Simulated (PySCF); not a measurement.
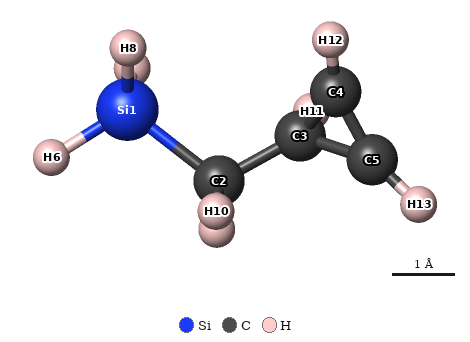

The structure as given in the input (ball-and-stick view, seen at a tilt; atoms are numbered from 1 in the order of the input). Bond lengths as drawn: C–C 1.30 to 1.52 Å, C–H 1.06 to 1.09 Å, C–Si 1.90 Å and H–Si 1.46 to 1.47 Å.

**NMR shielding calculation, with input and output: C4H8Si**

C4H8Si, SMILES [SiH3]CC1C=C1, computed with GIAO PBE0/pcSseg-1 NMR shielding, non-relativistic, gas phase (PySCF 2.14.0).

The geometry comes from this level: GFN2-xTB. It belongs to a series of runs on one base structure; here: CH2 inserted into a Si-C bond. Figures and captions count atoms from 1; the log counts them from 0 in places.

**The input**
```
{"job": {"kind": "nmr", "xc": "PBE0", "basis": "pcSseg-1"}, "charge": 0, "multiplicity": 1}
Si     1.940189    -0.086905     0.301819
C      0.377265    -0.093060    -0.782379
C     -0.868807    -0.450005     0.003112
C     -1.596443     0.589271     0.799837
C     -2.184949     0.205854    -0.294775
H      3.107344     0.221815    -0.528122
H      2.111758    -1.403630     0.918934
H      1.804580     0.928303     1.349011
H      0.498177    -0.804241    -1.603586
H      0.239980     0.890405    -1.237274
H     -0.865522    -1.476246     0.368129
H     -1.573354     1.202607     1.666895
H     -2.994606     0.276318    -0.979328
```

The first line tells a small driver script what to run in PySCF; the rest is the geometry in Å.

Command:
```bash
OMP_NUM_THREADS=1 python <driver script> task.json out
```

**What the program printed**
```
coarse grid: 10928 points
cycle   1  E = -446.2138279153  dE =  5.248e-01  |g| = 3.471e-01  |ddm| = 3.144e+00
cycle   2  E = -446.2067843241  dE =  7.044e-03  |g| = 3.875e-01  |ddm| = 7.342e-01
cycle   3  E = -446.2466014633  dE = -3.982e-02  |g| = 4.357e-02  |ddm| = 4.260e-01
cycle   4  E = -446.2469731896  dE = -3.717e-04  |g| = 2.003e-02  |ddm| = 5.645e-02
cycle   5  E = -446.2470697408  dE = -9.655e-05  |g| = 3.336e-03  |ddm| = 2.337e-02
cycle   6  E = -446.2470725956  dE = -2.855e-06  |g| = 5.568e-04  |ddm| = 4.859e-03
final grid: 99736 points
cycle   7  E = -446.2774712306  dE = -2.155e-05  |g| = 5.956e-03  |ddm| = 2.551e-02
cycle   8  E = -446.2774676224  dE =  3.608e-06  |g| = 7.072e-03  |ddm| = 1.356e-02
cycle   9  E = -446.2774808087  dE = -1.319e-05  |g| = 6.127e-04  |ddm| = 7.175e-03
cycle  10  E = -446.2774808935  dE = -8.481e-08  |g| = 1.755e-04  |ddm| = 7.608e-04
cycle  11  E = -446.2774809001  dE = -6.639e-09  |g| = 6.333e-05  |ddm| = 1.886e-04
cycle  12  E = -446.2774809010  dE = -8.570e-10  |g| = 2.249e-05  |ddm| = 6.182e-05
```

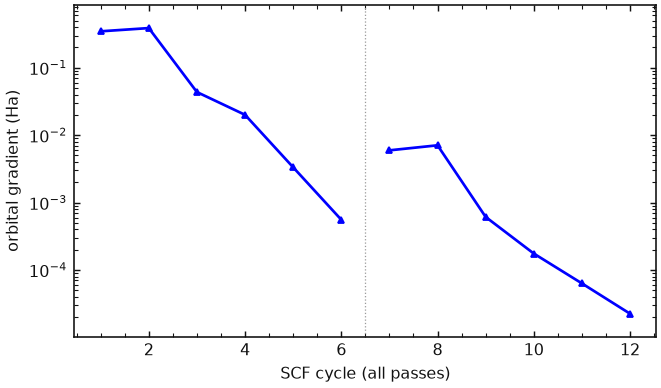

Convergence of the self-consistent field: orbital gradient against the SCF cycle. The dotted line marks the change from a coarse to the final integration grid. The first 6 cycles use a coarse grid, the final grid takes over at cycle 7, and the field converges after 12 cycles in all.

```
converged SCF energy = -446.2774809010

GIAO shielding tensors (ppm)
atom      isotropic    diamagn.    paramagn.     s11        s22        s33       span
  0 Si     427.136     879.403    -452.267    403.800    411.060    466.548     62.748
  1 C      165.246     250.027     -84.782    135.505    164.372    195.860     60.355
  2 C      170.190     240.453     -70.263    125.670    138.288    246.612    120.941
  3 C       59.434     254.116    -194.683    -84.805     77.891    185.215    270.021
  4 C       56.828     258.118    -201.290    -88.823     75.964    183.342    272.165
  5 H       27.870      28.577      -0.707     24.535     25.494     33.581      9.045
  6 H       27.884      28.982      -1.098     24.940     25.992     32.719      7.779
  7 H       27.902      29.345      -1.443     24.357     26.647     32.701      8.344
  8 H       30.082      30.320      -0.238     25.493     28.889     35.865     10.372
  9 H       31.837      31.149       0.688     27.803     30.641     37.067      9.264
 10 H       30.035      29.896       0.139     23.460     27.805     38.840     15.380
 11 H       24.094      32.201      -8.108     20.486     25.421     26.374      5.888
 12 H       23.996      32.834      -8.838     20.197     25.567     26.225      6.028
```

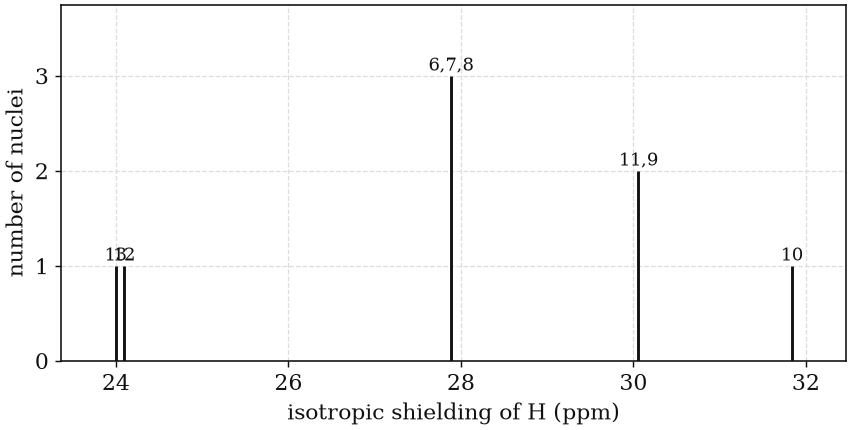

Isotropic shieldings of the hydrogen nuclei in this fixed geometry, labelled by atom number; shielding grows to the right, so chemical shift grows to the left. The least shielded is H13 (24.0 ppm), the most shielded H10 (31.8 ppm).

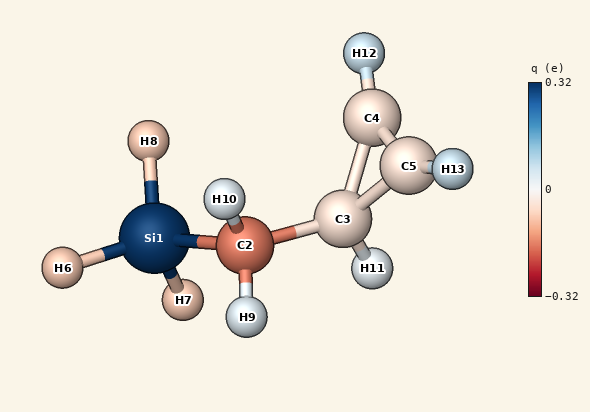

Hirshfeld charges, as the colour of each atom (ball-and-stick view, seen at a tilt; atoms are numbered from 1 in the order of the input). By element: Si +0.31, C −0.17 to −0.05 and H −0.08 to +0.07 e.

**Summary**

| quantity | value |
| --- | --- |
| outcome | converged |
| total energy | −446.277481 hartree |
| HOMO | −7.28 eV |
| LUMO | 0.01 eV |
| dipole moment | 0.94 D |
| isotropic shielding, Si | 427.1 ppm |
| isotropic shielding, C | 56.8 to 170.2 ppm |
| isotropic shielding, H | 24.0 to 31.8 ppm |
| hardware | 1 CPU thread, shared host |
| wall time | 11 s |
| peak memory | 0.61 GiB |

Hardware: one thread of Arm Neoverse V2. The machine was shared with other jobs.
